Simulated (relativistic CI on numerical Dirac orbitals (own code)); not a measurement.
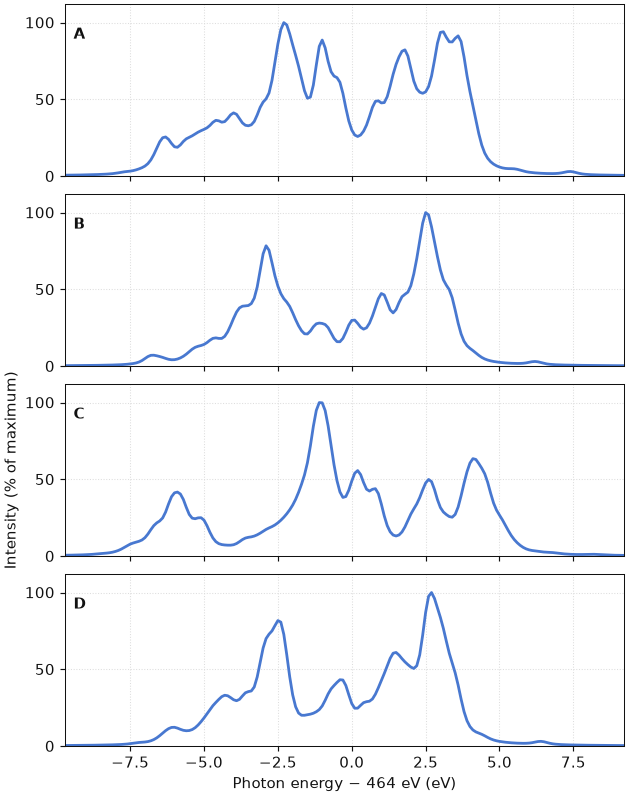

L₂,₃ X-ray absorption of Ti³⁺ (titanium, Z = 22), [Ar] 3d, in 4 environments. Multiplet model: relativistic Dirac–Coulomb–Breit theory, one configuration a step, Slater integrals scaled by 0.8, 80 K, Voigt broadening (Lorentzian 0.4 eV, Gaussian 0.3 eV full widths), computed with a radial Dirac CI code.

(1) a field of D4h symmetry with 10Dq = 32,800, Ds = 1,740, Dt = 40 cm⁻¹
(2) a field of Oh symmetry with 10Dq = 18,400 cm⁻¹
(3) a field of Td symmetry with 10Dq = −10,000 cm⁻¹
(4) a field of D3d symmetry with 10Dq = 10,200, Dσ = 100, Dτ = 250 cm⁻¹

Which panel belongs to which field?

Answer. A is (2), maxima at 457.7 eV (26), 459.4 eV (36), 460.0 eV (41), 461.7 eV (100), 463.0 eV (89), 464.9 eV (49), 465.8 eV (82), 467.1 eV (94) and 467.6 eV (91); B is (3), maxima at 457.3 eV (7), 461.1 eV (78), 462.9 eV (28), 464.1 eV (30), 465.0 eV (47) and 466.5 eV (100); C is (1), maxima at 458.1 eV (42), 458.9 eV (25), 462.9 eV (100), 464.2 eV (56), 464.8 eV (44), 466.6 eV (50) and 468.1 eV (64); D is (4), maxima at 458.0 eV (12), 459.7 eV (33), 461.5 eV (82), 463.6 eV (43), 465.5 eV (61) and 466.7 eV (100) (heights in % of each maximum). The ground-state spin is S = 0.50 in all.

Note: free-ion energies, so absolute edge positions are off by a few eV from solids.
